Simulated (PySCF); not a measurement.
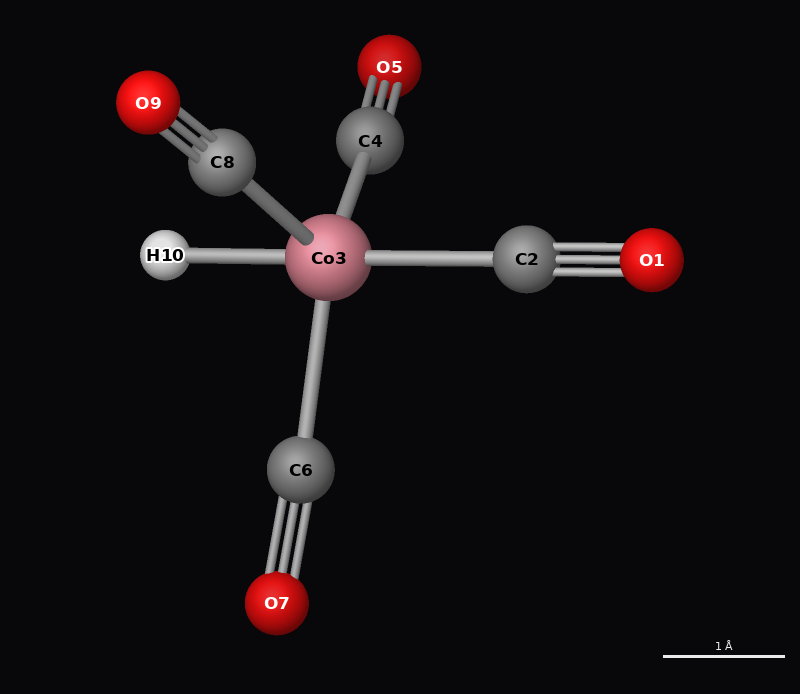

Orthographic view with a scale bar. The species is neutral and a spin singlet. The geometry was computed by an optimisation with PBE0-D3(BJ)/def2-TZVP. No frequency run is at hand to confirm it as a minimum.

Write Cartesian coordinates in Å in the frame of the picture: x to the right, y up, z towards the viewer, origin at the mean of the atomic positions.

```xyz
10
C4HCoO4
O    2.60  -0.02   1.14
C    1.56  -0.01   0.69
Co  -0.08   0.00  -0.04
C    0.27   0.97  -1.49
O    0.43   1.58  -2.44
C   -0.31  -1.75  -0.25
O   -0.51  -2.86  -0.41
C   -0.96   0.79   1.30
O   -1.57   1.28   2.12
H   -1.43   0.02  -0.62
```

Time and hardware: the PBE0-D3(BJ)/def2-TZVP geometry optimisation behind this (10 atoms in its input) needed 3.3 min of wall time on one thread of AMD EPYC 9R45, with a peak memory of 1.8 GiB. The host was shared with other jobs.
